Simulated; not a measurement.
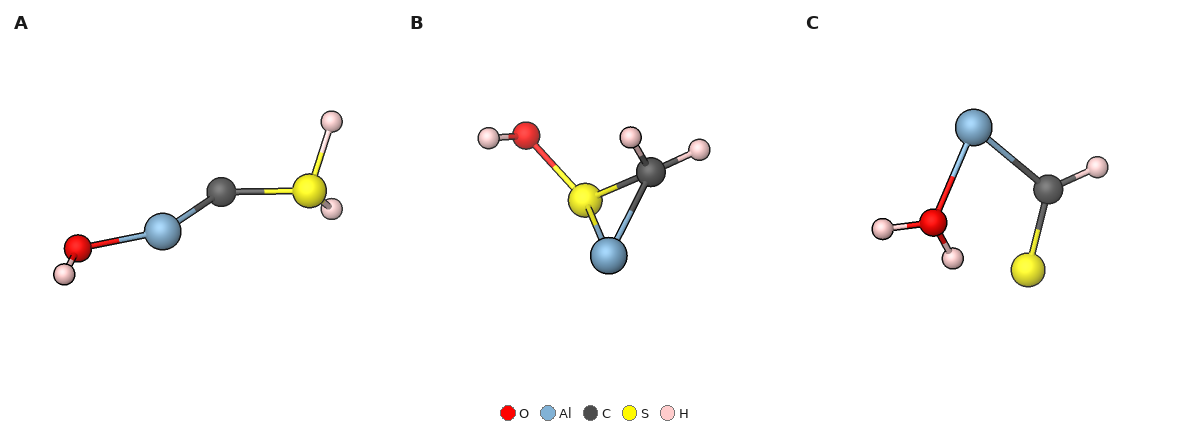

3 stationary structures of one formula. Geometries: PBE0-D4/def2-TZVP. Electronic energies: RHF-CCSD(T) (frozen core)/def2-TZVPP, without zero-point energy. No frequency run is at hand to confirm each as a minimum. Each is one conformer, not always the lowest.

Question: Which is lowest in energy, and by how much?

Answer: C is lowest (C1); B lies 55.2 kJ/mol above it (C1), A lies 199.1 kJ/mol above it.

Timing: 3 timed runs behind this (CCSD(T)/def2-TZVPP; inputs of 7 atoms) took 15 to 17 s of wall time each, on 2 threads of Intel Xeon 6975P-C. The hosts were shared with other jobs. The program was a development build.
